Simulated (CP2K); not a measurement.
**BSiH3ClO (SMILES [SiH3]O[B]Cl): UB3LYP/6-31G(d) (spherical functions)**

What is the energy change on altering one bond length of BSiH3ClO at UB3LYP/6-31G* (spherical functions)? 

Program for the calculation: CP2K 2026.2.

**1. The structure to begin with**

The species is BSiH3ClO (7 atoms), meant as a doublet with charge 0. As SMILES, `[SiH3]O[B]Cl`. The coordinates come from a PBE0-D4/def2-TZVP relaxation. This is one conformer, not always the lowest.

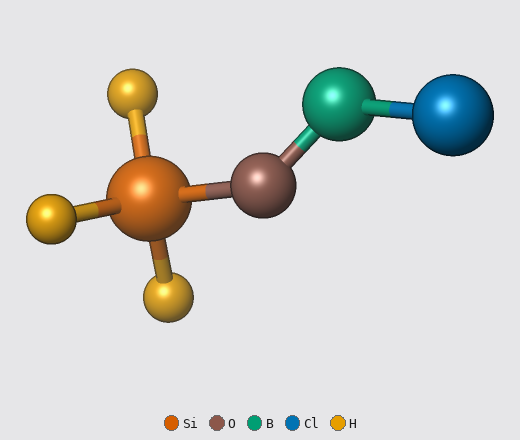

Viewed from a chosen angle; silicon orange, oxygen brown, boron teal, chlorine blue, hydrogen amber.

**2. The energy at UB3LYP/6-31G(d) (spherical functions)**

Input file molecule.xyz:

```xyz
7

Si    -0.573000     0.775400     0.374800
O      0.044900    -0.648400    -0.233600
B      1.256200    -1.042100    -0.596600
Cl     1.605000    -2.636800    -1.219100
H     -1.201300     0.456800     1.676100
H      0.515600     1.766600     0.541200
H     -1.586300     1.260400    -0.588400
```

Input file mol.inp:

```
&GLOBAL
  PROJECT_NAME mol
  RUN_TYPE ENERGY
  PRINT_LEVEL MEDIUM
&END GLOBAL
&FORCE_EVAL
  METHOD QS
  &DFT
    BASIS_SET_FILE_NAME ./6_31gs.basis
    POTENTIAL_FILE_NAME POTENTIAL
    MULTIPLICITY 2
    UKS T
    &QS
      METHOD GAPW
      EPS_DEFAULT 1.0E-10
    &END QS
    &MGRID
      CUTOFF 280
      REL_CUTOFF 50
      NGRIDS 4
    &END MGRID
    &POISSON
      PERIODIC NONE
      POISSON_SOLVER MULTIPOLE
    &END POISSON
    &SCF
      SCF_GUESS ATOMIC
      EPS_SCF 1.0E-06
      MAX_SCF 30
      &OT
        MINIMIZER CG
        PRECONDITIONER FULL_ALL
      &END OT
      &OUTER_SCF
        EPS_SCF 1.0E-06
        MAX_SCF 10
      &END OUTER_SCF
    &END SCF
    &XC
      &XC_FUNCTIONAL
        &HYB_GGA_XC_B3LYP
        &END HYB_GGA_XC_B3LYP
      &END XC_FUNCTIONAL
      &HF
        FRACTION 0.2
        &SCREENING
          EPS_SCHWARZ 1.0E-10
        &END SCREENING
        &MEMORY
          MAX_MEMORY 1050
        &END MEMORY
      &END HF
    &END XC
    &PRINT
      &MOMENTS
        PERIODIC F
        REFERENCE COM
        MAX_MOMENT 1
      &END MOMENTS
      &MO_CUBES
        NLUMO 5
        NHOMO -1
        WRITE_CUBE F
      &END MO_CUBES
      &LOWDIN ON
      &END LOWDIN
      &HIRSHFELD OFF
      &END HIRSHFELD
      &MO_MOLDEN ON
        NDIGITS 8
        NLUMO 5
      &END MO_MOLDEN
    &END PRINT
  &END DFT
  &SUBSYS
    &CELL
      ABC 10.2 11.4 9.9
      PERIODIC NONE
    &END CELL
    &TOPOLOGY
      COORD_FILE_NAME molecule.xyz
      COORD_FILE_FORMAT XYZ
      &CENTER_COORDINATES
      &END CENTER_COORDINATES
    &END TOPOLOGY
    &KIND Si
      BASIS_SET 6-31Gs
      POTENTIAL ALL
      LEBEDEV_GRID 194
      RADIAL_GRID 100
    &END KIND
    &KIND O
      BASIS_SET 6-31Gs
      POTENTIAL ALL
      LEBEDEV_GRID 194
      RADIAL_GRID 100
    &END KIND
    &KIND B
      BASIS_SET 6-31Gs
      POTENTIAL ALL
      LEBEDEV_GRID 194
      RADIAL_GRID 100
    &END KIND
    &KIND Cl
      BASIS_SET 6-31Gs
      POTENTIAL ALL
      LEBEDEV_GRID 194
      RADIAL_GRID 100
    &END KIND
    &KIND H
      BASIS_SET 6-31Gs
      POTENTIAL ALL
      LEBEDEV_GRID 194
      RADIAL_GRID 100
    &END KIND
  &END SUBSYS
&END FORCE_EVAL
```

Run with:

```
$ OMP_NUM_THREADS=1 cp2k.psmp -i mol.inp > mol.out 2>&1
```

Output:

```text
CP2K| version string:                                       CP2K version 2026.2
[...]
 GLOBAL| Method name                                                        CP2K
[...]
 GLOBAL| Run type                                                         ENERGY
[...]
 DFT| Spin unrestricted (spin-polarized) Kohn-Sham calculation               UKS
 DFT| Multiplicity                                                             2
[...]
 DFT| Charge                                                                   0
[...]
 FUNCTIONAL| HYB_GGA_XC_B3LYP:
[...]
 QS| Method:                                                                GAPW
[...]
 QS| Density cutoff [a.u.]:                                                140.0
[...]
 QS| Relative density cutoff [a.u.]:                                        25.0
[...]
                             - Atoms:                                          7
[...]
                             - Spherical basis functions:                     70
[...]
 Number of electrons:                                                         24
[...]
     1 OT CG       0.15E+00    6.2     0.16754576      -829.2114247409 -8.29E+02
[...]
     7 OT CG       0.44E+00    2.4     0.00000085      -851.6103766775 -6.15E-09
  *** SCF run converged in     7 steps ***
[...]
  Overlap energy of the core charge distribution:               0.00000967333012
  Self energy of the core charge distribution:               -417.89671355472046
  Core Hamiltonian energy:                                   -438.67015282269665
  Hartree energy:                                             110.45921226142228
  Exchange-correlation energy:                                -12.32652390450975
  Hartree-Fock Exchange energy:                               -12.23812919922135
[...]
                     Mulliken Population Analysis
 #  Atom  Element  Kind  Atomic population (alpha,beta) Net charge  Spin moment
       1     Si       1         6.737892     6.705173     0.556935     0.032719
       2     O        2         4.229528     4.195555    -0.425083     0.033973
       3     B        3         2.832032     1.956191     0.211777     0.875841
       4     Cl       4         8.597759     8.538205    -0.135964     0.059553
       5     H        5         0.534177     0.535136    -0.069313    -0.000958
       6     H        5         0.534497     0.534668    -0.069166    -0.000171
       7     H        5         0.534114     0.535071    -0.069185    -0.000957
 # Total charge and spin       24.000000    23.000000    -0.000000     1.000000
[...]
  Dipole moment [Debye]
    X= -0.1177990E+01 Y=  0.1949436E+01 Z=  0.8984989E+00  Total=      2.4485221
[...]
 HOMO - LUMO gap [eV] :    7.238287
 ENERGY| Total FORCE_EVAL ( QS ) energy [hartree]           -851.610376677539875
[...]
```

It took 2.4 min on 1 thread of Intel Xeon 6975P-C (Granite Rapids), shared host; peak memory 0.84 GiB.

**3. The distorted shape, same level**

Input file molecule.xyz:

```xyz
7

Si    -0.677643     1.253824     0.561556
O     -0.059743    -0.169976    -0.046844
B      1.151557    -0.563676    -0.409844
Cl     1.605000    -2.636800    -1.219100
H     -1.305943     0.935224     1.862856
H      0.410957     2.245024     0.727956
H     -1.690943     1.738824    -0.401644
```

Input file qs.inp:

```
&GLOBAL
   PROJECT qs
   RUN_TYPE ENERGY
   PRINT_LEVEL MEDIUM
&END GLOBAL

&FORCE_EVAL
   METHOD QUICKSTEP
   &DFT
      BASIS_SET_FILE_NAME ./6_31gs.basis
      POTENTIAL_FILE_NAME POTENTIAL
      CHARGE 0
      MULTIPLICITY 2
      LSD T
      &QS
         METHOD GAPW
         EPS_DEFAULT 1.0E-10
      &END QS
      &MGRID
         CUTOFF 280
         REL_CUTOFF 50
         NGRIDS 4
      &END MGRID
      &POISSON
         PERIODIC NONE
         POISSON_SOLVER MULTIPOLE
      &END POISSON
      &SCF
         SCF_GUESS ATOMIC
         EPS_SCF 1.0E-06
         MAX_SCF 30
         &OT ON
            MINIMIZER DIIS
            PRECONDITIONER FULL_ALL
         &END OT
         &OUTER_SCF
            EPS_SCF 1.0E-06
            MAX_SCF 5
         &END OUTER_SCF
      &END SCF
      &XC
         &XC_FUNCTIONAL
            &HYB_GGA_XC_B3LYP
            &END HYB_GGA_XC_B3LYP
         &END XC_FUNCTIONAL
         &HF
            FRACTION 0.2
            &SCREENING
               EPS_SCHWARZ 1.0E-10
               SCREEN_ON_INITIAL_P F
            &END SCREENING
            &INTERACTION_POTENTIAL
               POTENTIAL_TYPE COULOMB
            &END INTERACTION_POTENTIAL
            &MEMORY
               MAX_MEMORY 1050
            &END MEMORY
         &END HF
      &END XC
      &PRINT
         &MOMENTS
            PERIODIC F
            REFERENCE COM
            MAX_MOMENT 1
         &END MOMENTS
         &MO_CUBES
            NLUMO 3
            NHOMO -1
            WRITE_CUBE F
         &END MO_CUBES
         &LOWDIN ON
         &END LOWDIN
         &HIRSHFELD OFF
         &END HIRSHFELD
      &END PRINT
   &END DFT
   &SUBSYS
      &CELL
         ABC [angstrom] 10.3 11.9 10.1
         PERIODIC NONE
      &END CELL
      &TOPOLOGY
         COORD_FILE_NAME molecule.xyz
         COORD_FILE_FORMAT XYZ
         &CENTER_COORDINATES
         &END CENTER_COORDINATES
      &END TOPOLOGY
      &KIND Si
         BASIS_SET 6-31Gs
         POTENTIAL ALL
         LEBEDEV_GRID 194
         RADIAL_GRID 100
      &END KIND
      &KIND O
         BASIS_SET 6-31Gs
         POTENTIAL ALL
         LEBEDEV_GRID 194
         RADIAL_GRID 100
      &END KIND
      &KIND B
         BASIS_SET 6-31Gs
         POTENTIAL ALL
         LEBEDEV_GRID 194
         RADIAL_GRID 100
      &END KIND
      &KIND Cl
         BASIS_SET 6-31Gs
         POTENTIAL ALL
         LEBEDEV_GRID 194
         RADIAL_GRID 100
      &END KIND
      &KIND H
         BASIS_SET 6-31Gs
         POTENTIAL ALL
         LEBEDEV_GRID 194
         RADIAL_GRID 100
      &END KIND
   &END SUBSYS
&END FORCE_EVAL
```

Run with:

```
$ OMP_NUM_THREADS=1 cp2k.psmp qs.inp > qs.out
```

Output:

```text
CP2K| version string:                                       CP2K version 2026.2
[...]
 GLOBAL| Method name                                                        CP2K
[...]
 GLOBAL| Run type                                                         ENERGY
[...]
 DFT| Spin unrestricted (spin-polarized) Kohn-Sham calculation               UKS
 DFT| Multiplicity                                                             2
[...]
 DFT| Charge                                                                   0
[...]
 FUNCTIONAL| HYB_GGA_XC_B3LYP:
[...]
 QS| Method:                                                                GAPW
[...]
 QS| Density cutoff [a.u.]:                                                140.0
[...]
 QS| Relative density cutoff [a.u.]:                                        25.0
[...]
                             - Atoms:                                          7
[...]
                             - Spherical basis functions:                     70
[...]
 Number of electrons:                                                         24
[...]
     1 OT DIIS     0.15E+00    6.2     0.16020858      -830.4109437715 -8.30E+02
[...]
    12 OT DIIS     0.15E+00    2.5     0.00000082      -851.5715137888 -9.18E-10
  *** SCF run converged in    12 steps ***
[...]
  Overlap energy of the core charge distribution:               0.00000884989479
  Self energy of the core charge distribution:               -417.89671355472046
  Core Hamiltonian energy:                                   -438.95435087919088
  Hartree energy:                                             110.74622746751427
  Exchange-correlation energy:                                -12.24113158927324
  Hartree-Fock Exchange energy:                               -12.21253434130107
[...]
                     Mulliken Population Analysis
 #  Atom  Element  Kind  Atomic population (alpha,beta) Net charge  Spin moment
       1     Si       1         6.720390     6.707573     0.572037     0.012818
       2     O        2         4.208880     4.188978    -0.397858     0.019901
       3     B        3         2.694672     1.978415     0.326913     0.716256
       4     Cl       4         8.789007     8.536220    -0.325227     0.252787
       5     H        5         0.527807     0.528504    -0.056312    -0.000697
       6     H        5         0.531331     0.531696    -0.063027    -0.000365
       7     H        5         0.527913     0.528614    -0.056527    -0.000701
 # Total charge and spin       24.000000    23.000000     0.000000     1.000000
[...]
  Dipole moment [Debye]
    X= -0.2178544E+01 Y=  0.4596092E+01 Z=  0.2013857E+01  Total=      5.4704427
[...]
 HOMO - LUMO gap [eV] :    4.307054
 ENERGY| Total FORCE_EVAL ( QS ) energy [hartree]           -851.571513788828042
[...]
```

Wall time 1.8 min (1 thread of Intel Xeon 6975P-C (Granite Rapids), shared host); peak memory 0.89 GiB.

**4. Outcome**

At UB3LYP/6-31G* (spherical functions):

| quantity | value |
| --- | --- |
| first shape: total energy | -851.61038 Eh |
| first shape: dipole moment | 2.45 D |
| first shape: HOMO energy (highest over α and β) | -5.46 eV |
| first shape: LUMO energy (lowest over α and β) | -1.63 eV |
| first shape: ⟨S²⟩ | 0.752 |
| distorted shape: total energy | -851.57151 Eh |
| distorted shape: dipole moment | 5.47 D |
| distorted shape: HOMO energy (highest over α and β) | -6.73 eV |
| distorted shape: LUMO energy (lowest over α and β) | -3.36 eV |
| distorted shape: ⟨S²⟩ | 0.757 |
| energy change with the B3–Cl4 bond stretched from 1.747 to 2.271 Å | 1.058 eV |

**Reading.** With the B3–Cl4 bond stretched from 1.747 to 2.271 Å the energy rises by 1.06 eV (24 kcal/mol). The first shape isn't relaxed at this level, so the change isn't measured from a minimum.
